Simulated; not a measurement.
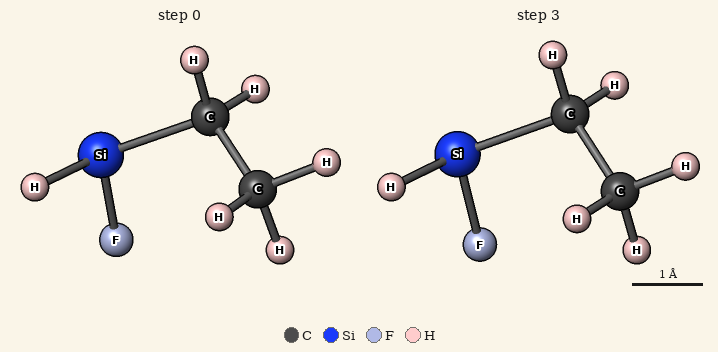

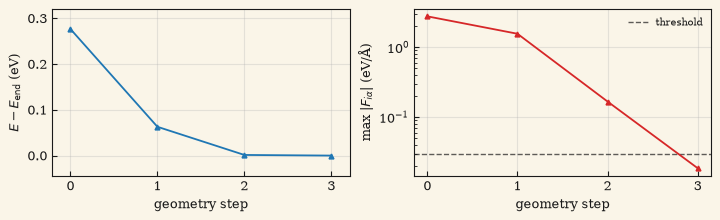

First and last geometry of a relaxation of C₂H₆FSi (multiplicity 2) (coarse preliminary run), with the history of the run. The picture is a ball-and-stick view, seen at a tilt.

The start comes from a force field.

Level of theory: UKS PBE-D4/def2-SVP.

The input:
```yaml
crystal:
  periodic: [false, false, false]
  atoms:
    - {symbol: C, position_ang: [-0.422700, 1.005900, 0.060600]}
    - {symbol: C, position_ang: [-0.366600, -0.394300, 0.525400]}
    - {symbol: Si, position_ang: [0.889900, -1.431900, -0.350700]}
    - {symbol: F, position_ang: [0.637400, -1.458500, -1.903800]}
    - {symbol: H, position_ang: [-0.732000, 1.094500, -1.031200]}
    - {symbol: H, position_ang: [-1.248200, 1.593300, 0.611600]}
    - {symbol: H, position_ang: [0.498400, 1.592900, 0.194000]}
    - {symbol: H, position_ang: [-0.107000, -0.371400, 1.593900]}
    - {symbol: H, position_ang: [-1.336000, -0.856500, 0.449500]}
    - {symbol: H, position_ang: [2.269900, -0.825200, -0.146300]}
basis:
  gaussian: {orbitals: def2-SVP}
magnetization: {spin_polarized: true, initial_magnetization: 1}
hamiltonian: {xc: pbe, dispersion: d4}
relax: {f_tol: 0.03, max_steps: 200}
```

Command:
```bash
dft run in.yaml --threads 4 --pin off --events-out ev --progress --plain --max-ram 10444MiB
```

**Read the history and describe the run.**

It converged. Over 3 geometry steps the energy falls by 0.277 eV. The largest force component goes from 2.8 to 0.018 eV/Å. The atom that moves furthest after the best rigid fit is F4 (0.098 Å). Largest moves by element: F 0.098 Å, H 0.075 Å, C 0.057 Å, Si 0.043 Å. Some distances before and after: Si3–F4 1.574 → 1.653 Å, C1–C2 1.476 → 1.537 Å, C2–Si3 1.850 → 1.896 Å, C1–H6 1.153 → 1.110 Å. Among the angles between lasting bonds that change: H5–C1–H6 103.0° → 107.7°, C1–C2–H8 107.2° → 111.5°, C2–C1–H7 115.8° → 111.7°. Cost: 6 s on 4 threads of Arm Neoverse V2, on a shared host.
